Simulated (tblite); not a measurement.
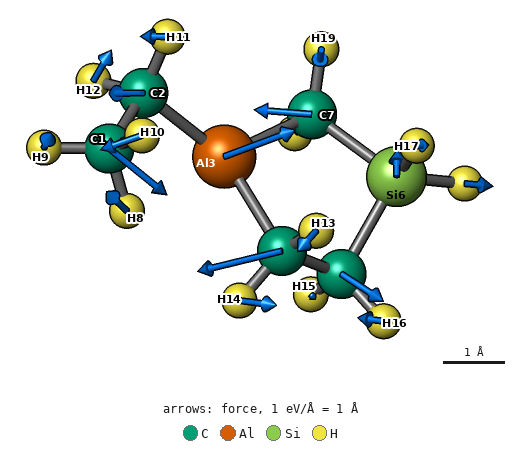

Starting geometry of C5H13AlSi with the computed forces as blue arrows. The picture is a ball-and-stick view, seen at a tilt.

Computed with tblite, GFN2-xTB geometry optimisation, gas phase. 

What follows when this structure is relaxed?

It isn't relaxed: the largest force vector, on a C atom, is 1.61 eV/Å. The final displacements have little in common with the starting forces (cosine between the two patterns 0.21). The energy falls by 17.6 kcal/mol in 133 geometry steps. The atom that moves furthest after the best rigid fit is an H atom (0.92 Å). Largest moves by element: H 0.92 Å, Al 0.42 Å, C 0.32 Å, Si 0.27 Å. Among the contacts that change: C–H 1.121 → 1.090 Å, C–Si 1.880 → 1.911 Å, H–Si 1.443 → 1.472 Å, C–C 1.521 → 1.542 Å. Among the angles between lasting bonds that change: H–C–H 114.0° → 104.8°, C–C–Si 101.4° → 110.3°, Al–C–H 105.3° → 113.3°. Among other motions, torsion angles change about C–C by about 40°, C–Si by about 20°.

The GFN2-xTB geometry optimisation behind this (20 atoms in its input) took 4.1 s of wall time on one thread of Intel Xeon at 2.5 GHz, with a peak memory of 0.18 GiB. The host was shared, so the time is rough.
